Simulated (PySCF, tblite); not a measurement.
# C2H4N2: Lewis adducts

What do calculations give for the Lewis adducts of C2H4N2 (`C=NN=C`)?

Computed with tblite 0.8.0 and PySCF 2.14.0 and routines of our own; the level stands in each step. Atoms count from 0.

### 1 The system as given

8 atoms, charge 0, multiplicity 1; geometry from: start built from the parent or by distance geometry.

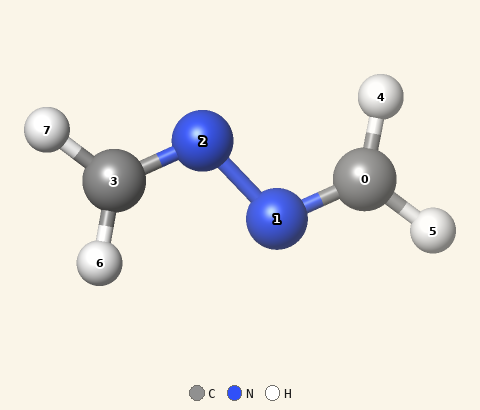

The starting geometry (carbon grey, nitrogen blue, hydrogen white).

### 2 Optimising the geometry with GFN2-xTB

The job: settings as JSON, then the geometry in Å.

```
{"job": {"kind": "relax", "xc": "GFN2-xTB", "basis": "xTB"}, "charge": 0, "multiplicity": 1}
C     -1.640300    -0.089400    -0.053800
N     -0.519700     0.481400     0.125900
N      0.526400    -0.480300     0.087500
C      1.654000     0.097900     0.261100
H     -1.781600    -1.167000    -0.228300
H     -2.582700     0.526000    -0.039000
H      1.778800     1.169000     0.461800
H      2.583200    -0.518800     0.268500
```

Run with:

```
> OMP_NUM_THREADS=1 python redox_run.py task.json out
```

This one command runs all jobs of the session in turn.

Output:

```text
step      E/eV     max force
  0    -328.30464    2.163
  1    -328.40073    1.375
  2    -328.41843    0.711
  3    -328.42495    0.168
  4    -328.42709    0.152
  5    -328.43055    0.270
  6    -328.43191    0.190
  7    -328.43246    0.077
  8    -328.43269    0.048
  9    -328.43291    0.049
 10    -328.43301    0.027
 11    -328.43308    0.023
 12    -328.43314    0.033
 13    -328.43322    0.036
 14    -328.43327    0.021
 15    -328.43328    0.008
 16    -328.44637    0.820
 17    -328.46086    0.471
 18    -328.46590    0.169
 19    -328.46689    0.130
 20    -328.47002    0.193
 21    -328.47547    0.337
 22    -328.48740    0.500
 23    -328.50072    0.856
 24    -328.52746    0.776
 25    -328.61048    1.250
 26    -328.54233    2.701
 27    -328.66952    0.520
 28    -328.69851    0.670
 29    -328.73264    0.501
 30    -328.79888    0.685
 31    -328.82491    0.575
 32    -328.86475    0.710
 33    -328.89417    0.891
 34    -328.91649    0.767
 35    -328.93957    0.362
 36    -328.94318    0.213
 37    -328.94490    0.153
 38    -328.94714    0.193
 39    -328.94851    0.194
 40    -328.94920    0.085
 41    -328.94950    0.051
 42    -328.94975    0.055
 43    -328.94997    0.066
 44    -328.95026    0.069
 45    -328.95065    0.070
 46    -328.95124    0.095
 47    -328.95204    0.102
 48    -328.95294    0.090
 49    -328.95371    0.090
 50    -328.95416    0.063
 51    -328.95433    0.030
 52    -328.95437    0.011
 53    -328.95437    0.003
```

Step by step: (not every step is listed)

```tsv
step	energy from step 0 (eV)	largest force (eV/Å)
0	0.0000	2.1632
1	-0.0961	1.3750
2	-0.1138	0.7111
3	-0.1203	0.1676
4	-0.1225	0.1522
5	-0.1259	0.2697
6	-0.1273	0.1897
7	-0.1278	0.0766
8	-0.1280	0.0484
12	-0.1285	0.0335
16	-0.1417	0.8202
20	-0.1654	0.1928
24	-0.2228	0.7761
28	-0.3939	0.6703
32	-0.5601	0.7096
36	-0.6385	0.2130
40	-0.6446	0.0847
44	-0.6456	0.0694
48	-0.6483	0.0901
49	-0.6491	0.0895
50	-0.6495	0.0631
51	-0.6497	0.0303
52	-0.6497	0.0112
53	-0.6497	0.0033
```

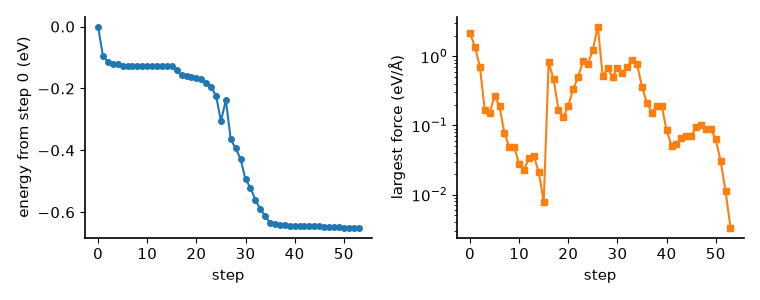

Energy and force, step by step.

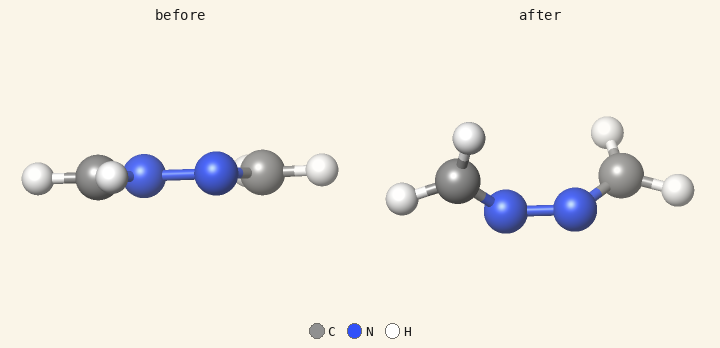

The geometry before (left) and after (right).

Distances of close pairs at the start and the end, largest changes first:

```tsv
bond	before (Å)	after (Å)	change (Å)
N1–N2	1.422	1.268	-0.153
C0–H5	1.126	1.077	-0.049
C3–H7	1.115	1.077	-0.039
N2–C3	1.279	1.261	-0.018
C0–H4	1.101	1.087	-0.013
C0–N1	1.270	1.261	-0.010
C3–H6	1.097	1.087	-0.010
```

The end geometry stands in the next job.

### 3 Infrared spectrum with GFN2-xTB

The job: settings as JSON, then the geometry in Å.

```
{"job": {"kind": "ir", "xc": "GFN2-xTB", "basis": "xTB"}, "charge": 0, "multiplicity": 1}
C     -1.642601    -0.100026     0.042057
N     -0.537158     0.322613    -0.392550
N      0.630914    -0.170590    -0.363284
C      1.630340     0.075891     0.364863
H     -1.751092    -0.962339     0.695469
H     -2.531000     0.427924    -0.260156
H      1.596264     0.700611     1.254155
H      2.573694    -0.358082     0.080367
```

Output:

```text
mode    cm-1     km/mol
  1     168.6      6.68
  2     353.1     24.87
  3     439.6      3.38
  4     717.0      2.83
  5     746.2      0.00
  6     854.4     26.49
  7     877.3     20.74
  8    1026.8     22.41
  9    1110.7     32.04
 10    1136.4     52.87
 11    1401.9     11.90
 12    1431.2      3.47
 13    1692.5     48.50
 14    1787.8      9.41
 15    2966.7     53.62
 16    2970.4     79.55
 17    3107.4     17.35
 18    3108.3     10.31
ZPE 154.894  H(298)-E 169.175  G(298)-E 87.807 kJ/mol  S 272.91 J/(mol K)
```

Which atoms move in the most intense modes:

```tsv
cm⁻¹	km/mol	atoms
353	24.9	N1 22 %, N2 21 %, H7 13 %, H5 13 %
854	26.5	H7 23 %, H5 23 %, H6 15 %, H4 15 %
1027	22.4	C3 18 %, C0 18 %, H7 17 %, H5 17 %
1111	32.0	H5 18 %, H7 18 %, H4 16 %, H6 15 %
1136	52.9	H6 18 %, H4 18 %, N2 18 %, N1 18 %
1692	48.5	C3 27 %, C0 27 %, N2 22 %, N1 21 %
2967	53.6	H4 50 %, H6 43 %
2970	79.5	H6 50 %, H4 43 %
```

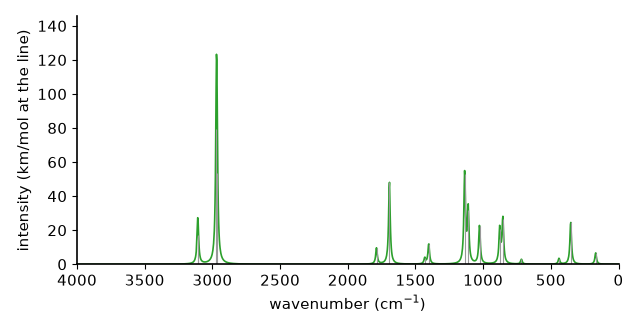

The infrared spectrum from these modes, unscaled. Lines are broadened to a width of 14 cm⁻¹ (Lorentzian).

### 4 Optimising the geometry at PBE0-D3(BJ)/ma-def2-SVP

Settings changed since step 3:

```diff
@@ -1,2 +1,2 @@
-{"job": {"kind": "ir", "xc": "GFN2-xTB", "basis": "xTB"}, "charge": 0, "multiplicity": 1}
+{"job": {"xc": "PBE0", "basis": "ma-def2-SVP", "d3": "d3bj", "grid": 1, "kind": "geom"}, "charge": 0, "multiplicity": 1}
 C     -1.642601    -0.100026     0.042057
```

Output:

```text
step   0  E = -187.68670704  max force = 0.020539
step   1  E = -187.69275606  max force = 0.005191
step   2  E = -187.69396367  max force = 0.002351
step   3  E = -187.69411930  max force = 0.000630
step   4  E = -187.69413430  max force = 0.000249
step   5  E = -187.69414937  max force = 0.000213
step   6  E = -187.69415007  max force = 0.000135
optimisation converged
```

Wall time 19 s (1 thread of Arm Neoverse N1, shared host).

Relaxation path:

```tsv
step	energy from step 0 (eV)	largest force component (eV/Å)
0	0.0000	1.0562
1	-0.1646	0.2669
2	-0.1975	0.1209
3	-0.2017	0.0324
4	-0.2021	0.0128
5	-0.2025	0.0110
6	-0.2025	0.0069
```

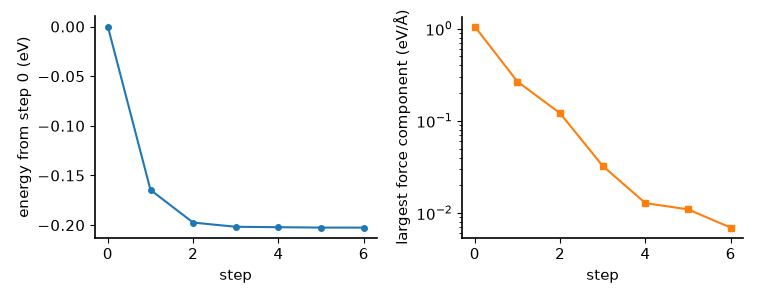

Energy and largest force along the relaxation.

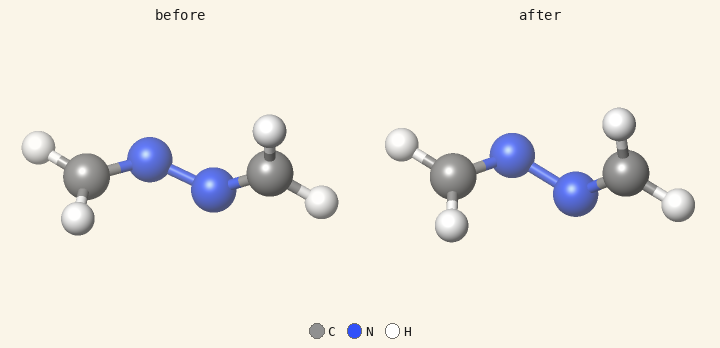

The geometry before (left) and after (right).

Distances of close pairs at the start and the end, largest changes first:

```tsv
bond	before (Å)	after (Å)	change (Å)
N1–N2	1.268	1.330	+0.062
C3–H7	1.077	1.094	+0.017
C0–H5	1.077	1.094	+0.017
C3–H6	1.087	1.102	+0.014
C0–H4	1.087	1.102	+0.014
C0–N1	1.261	1.270	+0.009
N2–C3	1.261	1.270	+0.009
```

The end geometry stands in the next job.

```tsv
at the end point	value
point group (found at 0.08 Å tolerance)	C2
rotational constants (GHz, main isotopes)	35.686, 5.648, 5.437
dipole moment (D)	2.07
```

### 5 Harmonic vibrations (C₂H₄N₂): PBE0-D3(BJ)/ma-def2-SVP

The job: settings as JSON, then the geometry in Å.

```
{"job": {"xc": "PBE0", "basis": "ma-def2-SVP", "d3": "d3bj", "grid": 2, "kind": "hessian"}, "charge": 0, "multiplicity": 1}
C     -1.549579    -0.096345     0.061285
N     -0.529073     0.415988    -0.494901
N      0.636068    -0.225565    -0.493955
C      1.537793     0.073125     0.349284
H     -1.515488    -1.058165     0.597642
H     -2.498588     0.443426    -0.009355
H      1.391272     0.832915     1.133648
H      2.498965    -0.444691     0.279137
```

Output:

```text
coarse grid: 6776 points
cycle   1  E = -187.6647506135  dE =  4.549e-01  |g| = 1.868e-01  |ddm| = 3.055e+00
cycle   2  E = -187.6710386060  dE = -6.288e-03  |g| = 1.020e-01  |ddm| = 4.878e-01
cycle   3  E = -187.6724914651  dE = -1.453e-03  |g| = 7.358e-02  |ddm| = 2.054e-01
cycle   4  E = -187.6736668001  dE = -1.175e-03  |g| = 2.127e-02  |ddm| = 7.627e-02
cycle   5  E = -187.6737676377  dE = -1.008e-04  |g| = 3.185e-03  |ddm| = 1.962e-02
cycle   6  E = -187.6737702754  dE = -2.638e-06  |g| = 4.938e-04  |ddm| = 4.310e-03
final grid: 65888 points
cycle   7  E = -187.6941574301  dE = -1.157e-05  |g| = 5.105e-03  |ddm| = 1.894e-02
cycle   8  E = -187.6941510861  dE =  6.344e-06  |g| = 7.343e-03  |ddm| = 1.195e-02
cycle   9  E = -187.6941634963  dE = -1.241e-05  |g| = 2.236e-03  |ddm| = 7.914e-03
cycle  10  E = -187.6941646729  dE = -1.177e-06  |g| = 9.672e-05  |ddm| = 1.918e-03
cycle  11  E = -187.6941646746  dE = -1.611e-09  |g| = 4.189e-05  |ddm| = 1.315e-04
cycle  12  E = -187.6941646749  dE = -3.182e-10  |g| = 1.824e-05  |ddm| = 5.154e-05
cycle  13  E = -187.6941646749  dE = -6.929e-11  |g| = 2.782e-06  |ddm| = 1.631e-05
converged SCF energy = -187.6941646749

mode    cm-1
  1     128.6
  2     376.4
  3     458.9
  4     805.5
  5     834.9
  6     985.5
  7     992.0
  8     996.7
  9    1187.1
 10    1190.5
 11    1440.0
 12    1478.7
 13    1729.1
 14    1758.0
 15    3092.0
 16    3092.7
 17    3242.3
 18    3242.5
ZPE 161.684  H(298)-E 175.751  G(298)-E 94.249 kJ/mol  S 273.36 J/(mol K)
```

Wall time 92 s (1 thread of Arm Neoverse N1, shared host); peak memory 1.4 GiB.

Zero-point energy 161.68 kJ/mol (xTB gave 154.89).

### 6 Single point (C2H4N2): wB97X-D3(BJ)/ma-def2-TZVP

Geometry: PBE0-D3(BJ)/ma-def2-SVP.

Settings changed since step 5:

```diff
@@ -1,2 +1,2 @@
-{"job": {"xc": "PBE0", "basis": "ma-def2-SVP", "d3": "d3bj", "grid": 2, "kind": "hessian"}, "charge": 0, "multiplicity": 1}
+{"job": {"kind": "sp", "xc": "wB97X", "basis": "ma-def2-TZVP", "d3": "d3bj", "grid": 2}, "charge": 0, "multiplicity": 1}
 C     -1.549579    -0.096345     0.061285
```

Output:

```text
coarse grid: 6776 points
cycle   1  E = -188.1748591562  dE =  5.388e-01  |g| = 2.729e-01  |ddm| = 2.101e+00
cycle   2  E = -188.1889002829  dE = -1.404e-02  |g| = 1.914e-01  |ddm| = 3.329e-01
cycle   3  E = -188.1949915664  dE = -6.091e-03  |g| = 8.259e-02  |ddm| = 1.450e-01
cycle   4  E = -188.1964366954  dE = -1.445e-03  |g| = 1.676e-02  |ddm| = 5.698e-02
cycle   5  E = -188.1965181112  dE = -8.142e-05  |g| = 3.112e-03  |ddm| = 2.322e-02
cycle   6  E = -188.1965230019  dE = -4.891e-06  |g| = 9.449e-04  |ddm| = 7.819e-03
final grid: 65888 points
cycle   7  E = -188.1835563792  dE = -2.375e-05  |g| = 1.503e-03  |ddm| = 2.712e-02
cycle   8  E = -188.1835569560  dE = -5.768e-07  |g| = 5.522e-04  |ddm| = 2.192e-03
cycle   9  E = -188.1835570363  dE = -8.029e-08  |g| = 2.476e-04  |ddm| = 5.788e-04
cycle  10  E = -188.1835570531  dE = -1.677e-08  |g| = 1.268e-04  |ddm| = 2.973e-04
cycle  11  E = -188.1835570576  dE = -4.544e-09  |g| = 3.676e-05  |ddm| = 1.186e-04
converged SCF energy = -188.1835570576
```

Run time: 5.5 s. Hardware: 1 thread of Arm Neoverse N1, shared host; peak memory 0.66 GiB.

### 7 Geometry optimisation with GFN2-xTB

This step treats C₂H₅N₂−, `C=N[N-]C`.

The job: settings as JSON, then the geometry in Å.

```
{"job": {"kind": "relax", "xc": "GFN2-xTB", "basis": "xTB"}, "charge": -1, "multiplicity": 1}
C     -1.533300    -0.102500     0.056000
N     -0.539800     0.424600    -0.517900
N      0.653500    -0.233200    -0.490800
C      1.535300     0.087700     0.328700
H     -1.518700    -1.062000     0.609000
H     -2.509600     0.441700    -0.018100
H      1.391700     0.838700     1.122600
H      2.510400    -0.435700     0.284200
H      1.129400    -0.769300     0.933800
```

Output:

```text
step      E/eV     max force
  0    -343.63631   14.409
  1    -345.27099    4.853
  2    -345.81841    2.958
  3    -346.13218    1.944
  4    -346.41001    1.401
  5    -346.49307    1.206
  6    -346.61947    0.778
  7    -346.65631    0.896
  8    -346.71666    1.357
  9    -346.77463    1.135
 10    -346.90950    1.861
 11    -346.98630    0.901
 12    -347.03970    0.794
 13    -347.14229    0.937
 14    -347.23286    1.054
 15    -347.43180    1.191
 16    -347.54808    1.177
 17    -347.64247    0.628
 18    -347.67511    0.542
 19    -347.70427    0.635
 20    -347.74787    0.896
 21    -347.79287    0.710
 22    -347.82829    0.380
 23    -347.83789    0.317
 24    -347.84591    0.239
 25    -347.85279    0.175
 26    -347.85495    0.127
 27    -347.85666    0.132
 28    -347.85815    0.123
 29    -347.85947    0.090
 30    -347.86052    0.093
 31    -347.86145    0.099
 32    -347.86264    0.132
 33    -347.86422    0.125
 34    -347.86654    0.165
 35    -347.86980    0.258
 36    -347.87437    0.318
 37    -347.88034    0.285
 38    -347.88708    0.228
 39    -347.89214    0.220
 40    -347.89667    0.188
 41    -347.90188    0.211
 42    -347.90509    0.216
 43    -347.90610    0.239
 44    -347.90852    0.097
 45    -347.90905    0.085
 46    -347.90987    0.083
 47    -347.91040    0.081
 48    -347.91074    0.038
 49    -347.91086    0.030
 50    -347.91098    0.035
 51    -347.91120    0.061
 52    -347.91153    0.070
 53    -347.91188    0.051
 54    -347.91211    0.040
 55    -347.91223    0.028
 56    -347.91232    0.031
 57    -347.91237    0.021
 58    -347.91239    0.006
```

Hardware: 1 thread of Arm Neoverse N1, shared host.

Relaxation path: (not every step is listed)

```tsv
step	energy from step 0 (eV)	largest force (eV/Å)
0	0.0000	14.4088
1	-1.6347	4.8530
2	-2.1821	2.9581
3	-2.4959	1.9438
4	-2.7737	1.4009
5	-2.8568	1.2061
6	-2.9832	0.7776
7	-3.0200	0.8960
8	-3.0804	1.3571
12	-3.4034	0.7941
16	-3.9118	1.1771
20	-4.1116	0.8962
24	-4.2096	0.2387
28	-4.2218	0.1232
32	-4.2263	0.1316
36	-4.2381	0.3177
40	-4.2604	0.1881
44	-4.2722	0.0973
48	-4.2744	0.0380
52	-4.2752	0.0703
53	-4.2756	0.0507
54	-4.2758	0.0395
55	-4.2759	0.0277
56	-4.2760	0.0313
57	-4.2761	0.0207
58	-4.2761	0.0065
```

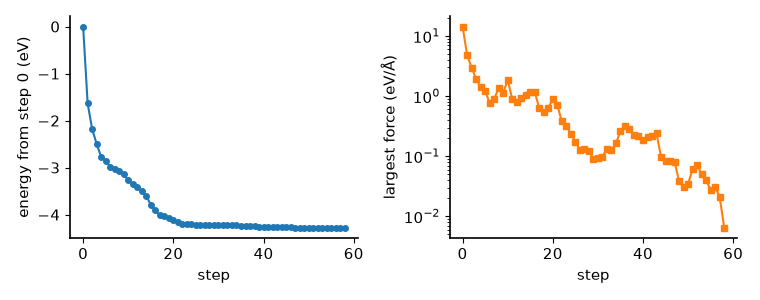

Energy and largest force along the relaxation.

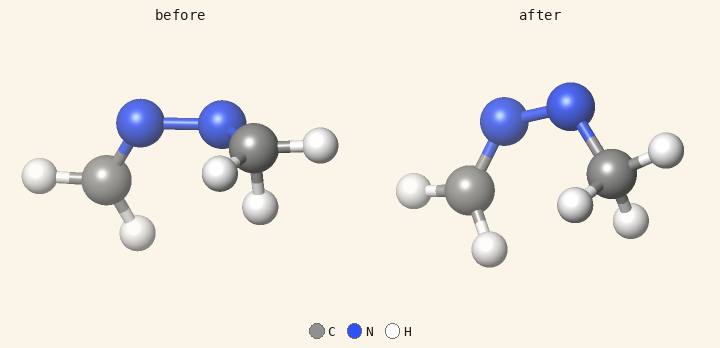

Before and after, at one scale.

Close pairs (by a distance rule), those that changed most:

```tsv
bond	before (Å)	after (Å)	change (Å)
N2–C3	1.246	1.447	+0.201
N1–N2	1.363	1.298	-0.064
C0–H5	1.120	1.089	-0.031
C0–N1	1.263	1.291	+0.029
C3–H8	1.125	1.111	-0.014
C3–H7	1.108	1.097	-0.010
C3–H6	1.102	1.111	+0.009
C0–H4	1.108	1.101	-0.007
```

The end geometry stands in the next job.

### 8 Infrared spectrum with GFN2-xTB

The job: settings as JSON, then the geometry in Å.

```
{"job": {"kind": "ir", "xc": "GFN2-xTB", "basis": "xTB"}, "charge": -1, "multiplicity": 1}
C     -1.392930    -0.017864     0.119048
N     -0.574720     0.251463    -0.843061
N      0.722574     0.213721    -0.806057
C      1.349890    -0.169976     0.440324
H     -1.151743    -0.329491     1.146819
H     -2.455702     0.069964    -0.100772
H      1.110622     0.511754     1.283973
H      2.436415    -0.147523     0.289674
H      1.074507    -1.191866     0.777466
```

Output:

```text
mode    cm-1     km/mol
  1     222.7      1.28
  2     324.0      2.91
  3     401.9      3.43
  4     593.5     10.83
  5     594.8      0.53
  6     695.9      9.60
  7     918.8     15.76
  8    1038.8      2.95
  9    1059.1      8.80
 10    1164.9     15.65
 11    1241.1     53.00
 12    1368.7    118.05
 13    1464.0    143.32
 14    1501.1      9.09
 15    1519.8      3.15
 16    1583.2    141.99
 17    2664.8    237.90
 18    2712.9     24.62
 19    2758.0    489.55
 20    2896.1    244.90
 21    2929.9    217.06
ZPE 177.369  H(298)-E 192.108  G(298)-E 107.835 kJ/mol  S 282.65 J/(mol K)
```

The strongest bands and the atoms that carry them (share of the mass-weighted mode):

```tsv
cm⁻¹	km/mol	atoms
1241	53.0	N2 33 %, N1 29 %, C0 15 %, H4 15 %
1369	118.0	H7 29 %, H8 24 %, H6 24 %, C3 10 %
1464	143.3	H5 40 %, H4 34 %
1583	142.0	N1 48 %, C0 39 %
2665	237.9	H8 46 %, H6 46 %
2758	489.6	H4 77 %
2896	244.9	H7 91 %
2930	217.1	H5 90 %
```

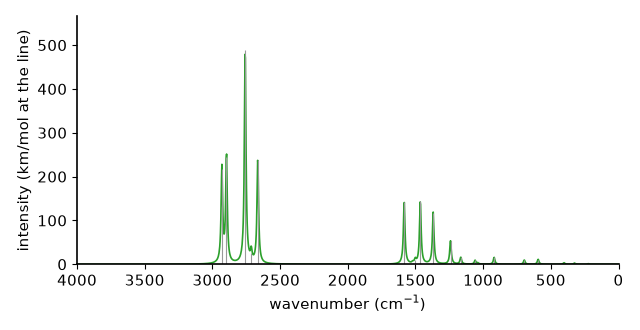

The infrared spectrum from these modes, unscaled. Lines are broadened to a width of 14 cm⁻¹ (Lorentzian).

### 9 Optimising the geometry at PBE0-D3(BJ)/ma-def2-SVP

This step treats C₂H₅N₂−, `C=N[N-]C`.

Settings changed since step 8:

```diff
@@ -1,2 +1,2 @@
-{"job": {"kind": "ir", "xc": "GFN2-xTB", "basis": "xTB"}, "charge": -1, "multiplicity": 1}
+{"job": {"xc": "PBE0", "basis": "ma-def2-SVP", "d3": "d3bj", "grid": 1, "kind": "geom"}, "charge": -1, "multiplicity": 1}
 C     -1.392930    -0.017864     0.119048
```

Output:

```text
step   0  E = -188.31152774  max force = 0.021758
step   1  E = -188.31365004  max force = 0.003809
step   2  E = -188.31369422  max force = 0.000522
step   3  E = -188.31369497  max force = 0.000067
optimisation converged
```

It took 12 s on 1 thread of Arm Neoverse N1, shared host.

Along the way:

```tsv
step	energy from step 0 (eV)	largest force component (eV/Å)
0	0.0000	1.1188
1	-0.0578	0.1959
2	-0.0590	0.0268
3	-0.0590	0.0034
```

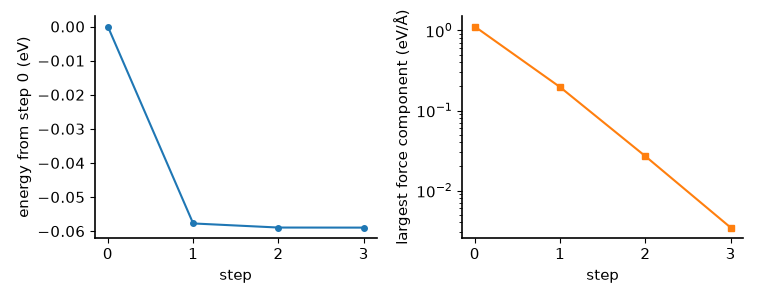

Energy and largest force along the relaxation.

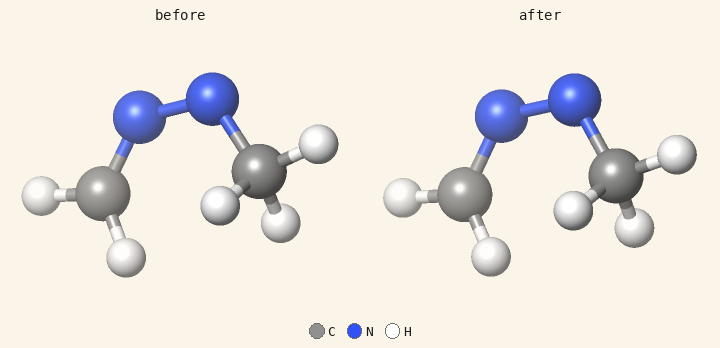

The geometry before (left) and after (right).

Close pairs (by a distance rule), those that changed most:

```tsv
bond	before (Å)	after (Å)	change (Å)
C0–N1	1.291	1.321	+0.029
N2–C3	1.447	1.436	-0.012
C3–H6	1.111	1.121	+0.010
C3–H8	1.111	1.121	+0.010
C0–H5	1.089	1.096	+0.007
C3–H7	1.097	1.104	+0.006
N1–N2	1.298	1.303	+0.004
C0–H4	1.101	1.101	+0.001
```

The next job starts from the end point, and lists it.

```tsv
at the end point	value
point group (found at 0.08 Å tolerance)	Cs
rotational constants (GHz, main isotopes)	19.357, 7.031, 5.331
```

[end of part 1 of 4]
